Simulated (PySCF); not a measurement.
```xyz
18
charge 0, multiplicity 1
C    -2.6328    0.3902   -0.5756
C    -1.9534   -0.6140    0.3471
C    -0.4140   -0.5728    0.3370
Si    0.4335    0.7079   -0.7882
O     2.0266    0.4028   -0.7955
Si    3.5248   -0.1224   -0.4997
H    -3.7141    0.3193   -0.4703
H    -2.3306    1.4049   -0.3324
H    -2.3781    0.1966   -1.6131
H    -2.2892   -1.6145    0.0646
H    -2.3124   -0.4363    1.3634
H    -0.0589   -0.3974    1.3557
H    -0.0309   -1.5599    0.0678
H     0.0581    0.6094   -2.1987
H     0.3020    2.0686   -0.2605
H     3.4622   -1.5681   -0.2838
H     4.3008    0.2176   -1.6895
H     3.9977    0.5743    0.6952
```

Geometry: an image of a reaction path computed with GFN2-xTB, not a minimum.

What structure does this define?

It has 18 atoms: 3 carbon, 12 hydrogen, 1 oxygen and 2 silicon (C₃H₁₂OSi₂). As SMILES it reads `CCC[SiH2]O[SiH3]`. It has no ring. Among its groups: Si–H bond, Si–O bond. Coordination, clear cases only: 3 C tetrahedral; 2 Si tetrahedral.

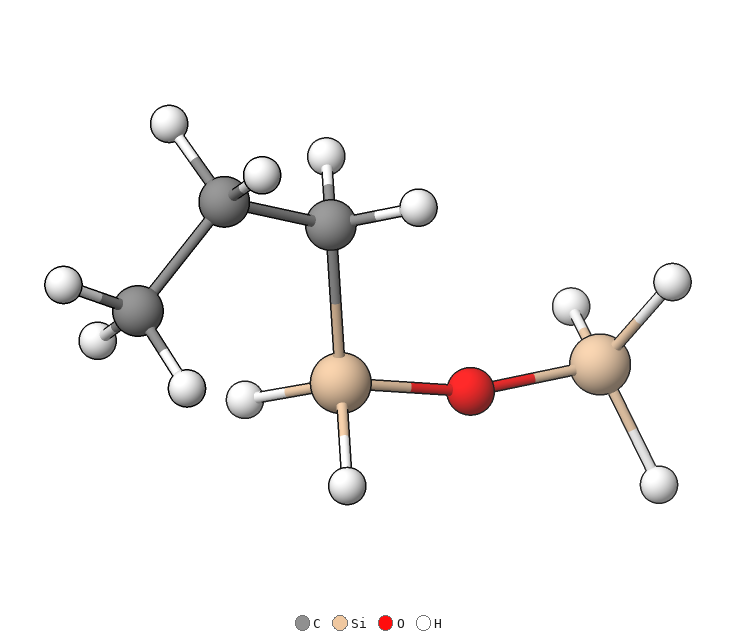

The PBE0/pcSseg-1 NMR shielding run behind this (18 atoms in its input) took 32 s (wall time) on one thread of Arm Neoverse N1, with a peak memory of 0.84 GiB. The host was shared, so the time is rough.
